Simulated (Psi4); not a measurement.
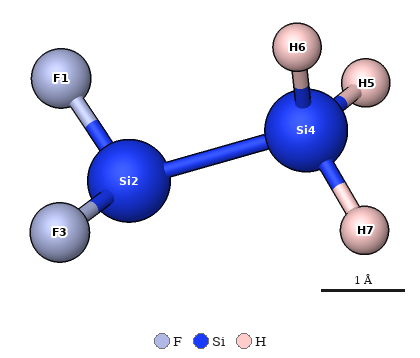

*The structure as given in the input (ball-and-stick view, seen at a tilt; atoms are numbered from 1 in the order of the input).*

Bond lengths as drawn: F–Si 1.58 Å, H–Si 1.48 Å and Si–Si 2.33 Å.

**Single-point calculation, with input and output: Si₂H₃F₂**

Si₂H₃F₂, multiplicity 2, computed with r2SCAN/def2-SVP, UKS, dispersion D4 (Psi4 1.11).

## What the program printed
```
Psi4 1.11 release

   => Loading Basis Set <=

    Name: DEF2-SVP
    Role: ORBITAL
    Keyword: BASIS

   => R2SCAN-D4(BJ,EEQ)ATM: Empirical Dispersion <=

        a1 =       0.515592
        a2 =       5.773429
       alp =      16.000000
        s6 =       1.000000
        s8 =       0.601875
        s9 =       1.000000
        ga =       3.000000
        gc =       2.000000
        wf =       6.000000

         ---------------------------------------------------------
                                   SCF
                              UKS Reference
                        1 Threads,   1525 MiB Core
         ---------------------------------------------------------

  ==> Geometry <==

    Molecular point group: c1
    Full point group: C1

    Geometry (in Angstrom), charge = 0, multiplicity = 2:

       Center              X                  Y                   Z               Mass
    ------------   -----------------  -----------------  -----------------  -----------------
         F            0.769955915421    -0.669740946970     1.422131159233    18.998403162730
         SI          -0.006144084579    -0.599740946970     0.045831159233    27.976926534650
         F            1.055055915421    -0.865140946970    -1.096568840767    18.998403162730
         SI          -1.091244084579     1.441159053030    -0.235268840767    27.976926534650
         H           -2.066144084579     1.618659053030     0.869231159233     1.007825032230
         H           -0.079944084579     2.526559053030    -0.205468840767     1.007825032230
         H           -1.793844084579     1.431159053030    -1.542168840767     1.007825032230

  Running in c1 symmetry.

  Rotational constants: A =      0.22953  B =      0.09523  C =      0.07256 [cm^-1]
  Rotational constants: A =   6881.01815  B =   2854.87492  C =   2175.16142 [MHz]
  Nuclear repulsion =  216.572404580933778

  Charge       = 0
  Multiplicity = 2
  Electrons    = 49
  Nalpha       = 25
  Nbeta        = 24

  ==> Algorithm <==

  SCF Algorithm Type is DF.
  DIIS enabled.
  MOM disabled.
  Fractional occupation disabled.
  Guess Type is SAD.
  Energy threshold   = 1.00e-06
  Density threshold  = 1.00e-06
  Integral threshold = 1.00e-12

  ==> Primary Basis <==

  Basis Set: DEF2-SVP
    Blend: DEF2-SVP
    Number of shells: 37
    Number of basis functions: 79
    Number of Cartesian functions: 83
    Spherical Harmonics?: true
    Max angular momentum: 2

  ==> DFT Potential <==

   => LibXC <=

    Version 7.1.2

   => Composite Functional: R2SCAN-D4BJEEQATM <=

    r2SCAN Meta-GGA XC Functional  (0.1021/acs.jpclett.0c02405)

    Deriv               =              1
    GGA                 =           TRUE
    Meta                =           TRUE

    Exchange Hybrid     =          FALSE
    MP2 Hybrid          =          FALSE

   => Exchange Functionals <=

    1.0000   XC_MGGA_X_R2SCAN

   => Correlation Functionals <=

    1.0000   XC_MGGA_C_R2SCAN

   => LibXC Density Thresholds  <==

    XC_MGGA_C_R2SCAN:  1.00E-15
    XC_MGGA_X_R2SCAN:  1.00E-11

   => Molecular Quadrature <=

    Radial Scheme          =       TREUTLER
    Pruning Scheme         =           NONE
    Nuclear Scheme         =       TREUTLER

    Blocking Scheme        =         OCTREE
    BS radius alpha        =              1
    Pruning alpha          =              1
    Radial Points          =             75
    Spherical Points       =            302
    Total Points           =         151332
    Total Blocks           =           1181
    Max Points             =            256
    Max Functions          =             77
    Weights Tolerance      =       1.00E-15

   => Loading Basis Set <=

    Name: (DEF2-SVP AUX)
    Role: JKFIT
    Keyword: DF_BASIS_SCF

  ==> Integral Setup <==

  DFHelper Memory: AOs need 0.024 GiB; user supplied 0.502 GiB.
  SCF_SUBTYPE=INCORE selected. In-core MEM_DF algorithm will be used.
  Using in-core AOs.

  ==> MemDFJK: Density-Fitted J/K Matrices <==

    J tasked:                   Yes
    K tasked:                    No
    wK tasked:                   No
    Memory [MiB]:               513
    Algorithm:                 Core
    Schwarz Cutoff:           1E-12
    Mask sparsity (%):       3.6212
    Fitting Condition:        1E-10

   => Auxiliary Basis Set <=

  Basis Set: (DEF2-SVP AUX)
    Blend: DEF2-UNIVERSAL-JKFIT
    Number of shells: 144
    Number of basis functions: 464
    Number of Cartesian functions: 556
    Spherical Harmonics?: true
    Max angular momentum: 4

  Cached 100.0% of DFT collocation blocks in 0.616 [GiB].

  Minimum eigenvalue in the overlap matrix is 6.7162307613E-03.
  Reciprocal condition number of the overlap matrix is 1.5742163177E-03.
    Using symmetric orthogonalization.

  ==> Pre-Iterations <==

  SCF Guess: Superposition of Atomic Densities via on-the-fly atomic UHF (no occupation information).

   -------------------------
    Irrep   Nso     Nmo
   -------------------------
     A         79      79
   -------------------------
    Total      79      79
   -------------------------

  ==> Iterations <==

                           Total Energy        Delta E     RMS |[F,P]|

   @DF-UKS iter SAD:  -779.60420289034198   -7.79604e+02   0.00000e+00
   @DF-UKS iter   1:  -779.95219520968908   -3.47992e-01   6.40035e-03 DIIS/ADIIS
   @DF-UKS iter   2:  -779.84480447150406    1.07391e-01   9.91454e-03 DIIS/ADIIS
   @DF-UKS iter   3:  -780.04719566576273   -2.02391e-01   1.11696e-03 DIIS/ADIIS
   @DF-UKS iter   4:  -780.05145563367978   -4.25997e-03   2.27418e-04 DIIS/ADIIS
   @DF-UKS iter   5:  -780.05169060742833   -2.34974e-04   4.53331e-05 DIIS
   @DF-UKS iter   6:  -780.05170002204807   -9.41462e-06   1.09761e-05 DIIS
   @DF-UKS iter   7:  -780.05170064990739   -6.27859e-07   3.97162e-06 DIIS
   @DF-UKS iter   8:  -780.05170074730222   -9.73948e-08   8.51859e-07 DIIS
  Energy and wave function converged.

  ==> Post-Iterations <==

   Electrons on quadrature grid:
      Nalpha   =   24.9999670142 ; deviation = -3.299e-05
      Nbeta    =   23.9999710736 ; deviation = -2.893e-05
      Ntotal   =   48.9999380878 ; deviation = -6.191e-05

   @Spin Contamination Metric:   3.726361824E-03
   @S^2 Expected:                7.500000000E-01
   @S^2 Observed:                7.537263618E-01
   @S   Expected:                5.000000000E-01
   @S   Observed:                5.000000000E-01

    Orbital Energies [Eh]
    ---------------------

    Alpha Occupied:

       1A    -65.891742     2A    -65.826702     3A    -24.501133
       4A    -24.501052     5A     -5.278085     6A     -5.222580
       7A     -3.624789     8A     -3.624028     9A     -3.621335
      10A     -3.567869    11A     -3.566457    12A     -3.566359
      13A     -1.154212    14A     -1.135191    15A     -0.551658
      16A     -0.507229    17A     -0.460800    18A     -0.432492
      19A     -0.429744    20A     -0.401107    21A     -0.386940
      22A     -0.346682    23A     -0.344202    24A     -0.330745
      25A     -0.191294

    Alpha Virtual:

      26A     -0.031790    27A     -0.020398    28A      0.027867
      29A      0.060004    30A      0.068419    31A      0.087858
      32A      0.195146    33A      0.253408    34A      0.303395
      35A      0.305569    36A      0.316786    37A      0.351269
      38A      0.351547    39A      0.404064    40A      0.427858
      41A      0.462244    42A      0.527101    43A      0.529469
      44A      0.540007    45A      0.566478    46A      0.576306
      47A      0.611584    48A      0.680120    49A      0.812297
      50A      0.879804    51A      0.889332    52A      0.962952
      53A      1.183372    54A      1.185538    55A      1.204445
      56A      1.287644    57A      1.287649    58A      1.327961
      59A      1.347356    60A      1.492516    61A      1.493221
      62A      1.583167    63A      1.636073    64A      1.718294
      65A      1.732267    66A      1.755579    67A      1.988006
      68A      2.205347    69A      2.207518    70A      3.015973
      71A      3.028925    72A      3.033425    73A      3.038057
      74A      3.043822    75A      3.130646    76A      3.140617
      77A      3.265906    78A      3.476412    79A      3.610983

    Beta Occupied:

       1A    -65.888834     2A    -65.825886     3A    -24.498422
       4A    -24.498342     5A     -5.275514     6A     -5.221860
       7A     -3.622189     8A     -3.618983     9A     -3.616879
      10A     -3.566176    11A     -3.565690    12A     -3.565514
      13A     -1.150034    14A     -1.130965    15A     -0.542165
      16A     -0.500886    17A     -0.456734    18A     -0.427098
      19A     -0.420493    20A     -0.394055    21A     -0.384496
      22A     -0.343690    23A     -0.342199    24A     -0.314497

    Beta Virtual:

      25A     -0.106562    26A     -0.019960    27A     -0.006859
      28A      0.037562    29A      0.075043    30A      0.086824
      31A      0.100596    32A      0.220328    33A      0.268294
      34A      0.307628    35A      0.309514    36A      0.344772
      37A      0.371106    38A      0.373298    39A      0.423599
      40A      0.444342    41A      0.478469    42A      0.536810
      43A      0.538449    44A      0.565206    45A      0.575659
      46A      0.595958    47A      0.639420    48A      0.701933
      49A      0.821138    50A      0.885149    51A      0.892984
      52A      0.973297    53A      1.189318    54A      1.189634
      55A      1.211260    56A      1.289878    57A      1.295720
      58A      1.334632    59A      1.347180    60A      1.493356
      61A      1.496378    62A      1.590359    63A      1.637242
      64A      1.719498    65A      1.734151    66A      1.761301
      67A      1.988204    68A      2.205906    69A      2.208398
      70A      3.019876    71A      3.034865    72A      3.040606
      73A      3.044963    74A      3.049607    75A      3.139858
      76A      3.151476    77A      3.271891    78A      3.484232
      79A      3.619916

    Final Occupation by Irrep:
              A
    DOCC [    24 ]
    SOCC [     1 ]
    NA   [    25 ]
    NB   [    24 ]

  @DF-UKS Final Energy:  -780.05170074730222

   => Energetics <=

    Nuclear Repulsion Energy =            216.5724045809337781
    One-Electron Energy =               -1513.8031282941137761
    Two-Electron Energy =                 581.0072183355227935
    DFT Exchange-Correlation Energy =     -63.8270236984773547
    Empirical Dispersion Energy =          -0.0011716711677845
    VV10 Nonlocal Energy =                  0.0000000000000000
    Total Energy =                       -780.0517007473022204

  UHF NO Occupations:
  HONO-2 :   23  A 1.9999146
  HONO-1 :   24  A 1.9984653
  HONO-0 :   25  A 1.0000000
  LUNO+0 :   26  A 0.0015347
  LUNO+1 :   27  A 0.0000854
  LUNO+2 :   28  A 0.0000792
  LUNO+3 :   29  A 0.0000538

Computation Completed

Properties will be evaluated at   0.000000,   0.000000,   0.000000 [a0]

Properties computed using the SCF density matrix

 Multipole Moments:

 ------------------------------------------------------------------------------------
     Multipole            Electronic (a.u.)      Nuclear  (a.u.)        Total (a.u.)
 ------------------------------------------------------------------------------------

 L = 1.  Multiply by 2.5417464519 to convert [e a0] to [Debye]
 Dipole X            :          4.9453237           -5.4391234           -0.4937997
 Dipole Y            :         -6.4144545            6.6939648            0.2795102
 Dipole Z            :          1.0573064           -1.1347299           -0.0774235
 Magnitude           :                                                    0.5726766

 ------------------------------------------------------------------------------------

	total time  =         15 seconds =       0.25 minutes
```

## Standard output
```
E = -780.051700747
CURRENT ENERGY                                   -780.0517007473
CURRENT REFERENCE ENERGY                         -780.0517007473
DD SOLVATION ENERGY                                 0.0000000000
DFT FUNCTIONAL TOTAL ENERGY                      -780.0505290761
DFT TOTAL ENERGY                                 -780.0517007473
DFT VV10 ENERGY                                     0.0000000000
DFT XC ENERGY                                     -63.8270236985
DISPERSION CORRECTION ENERGY                       -0.0011716712
GRID ELECTRONS ALPHA                               24.9999670142
GRID ELECTRONS BETA                                23.9999710736
GRID ELECTRONS TOTAL                               48.9999380878
NUCLEAR REPULSION ENERGY                          216.5724045809
ONE-ELECTRON ENERGY                             -1513.8031282941
PCM POLARIZATION ENERGY                             0.0000000000
PE ENERGY                                           0.0000000000
R2SCAN-D4(BJ,EEQ)ATM DISPERSION CORRECTION ENERGY      -0.0011716712
SCF ITERATION ENERGY                             -780.0517007473
SCF ITERATIONS                                      8.0000000000
SCF TOTAL ENERGY                                 -780.0517007473
TWO-ELECTRON ENERGY                               581.0072183355
XC GRID RADIAL POINTS                              75.0000000000
XC GRID SPHERICAL POINTS                          302.0000000000
XC GRID TOTAL POINTS                           151332.0000000000
```

This output came from the following input.

## Input file (f2h3si2.py)
```python
import psi4

psi4.set_memory('1600 MB')
psi4.set_num_threads(1)
psi4.set_output_file('output.dat', False)

with open('f2h3si2.xyz') as f:
    atoms = ''.join(f.readlines()[2:])
molecule = psi4.geometry('0 2\n' + atoms + 'symmetry c1')

psi4.set_options({
    'basis': 'def2-SVP',
    'reference': 'uks',
})

energy_value, wavefunction = psi4.energy("R2SCAN-D4", return_wfn=True)
print('E =', round(energy_value, 9))
for k, v in sorted(psi4.core.scalar_variables().items()):
    print(f'{k:45s} {v:18.10f}')
```

## File f2h3si2.xyz
```
7
F2H3Si2
F      1.310500    -1.060500     1.504800
Si     0.534400    -0.990500     0.128500
F      1.595600    -1.255900    -1.013900
Si    -0.550700     1.050400    -0.152600
H     -1.525600     1.227900     0.951900
H      0.460600     2.135800    -0.122800
H     -1.253300     1.040400    -1.459500
```

Launched with:
```bash
python f2h3si2.py
```

## Results in brief

- outcome: converged
- total energy: −780.051701 hartree
- dispersion energy: −0.001172 hartree
- basis functions: 79
- ⟨S²⟩: 0.754
- dipole moment: 1.46 D
- hardware: 1 thread of Intel Xeon @ 2.50GHz (Skylake/Cascade Lake), 160 GiB of memory available, shared host
- wall time: 17 s
- peak memory: 0.87 GiB
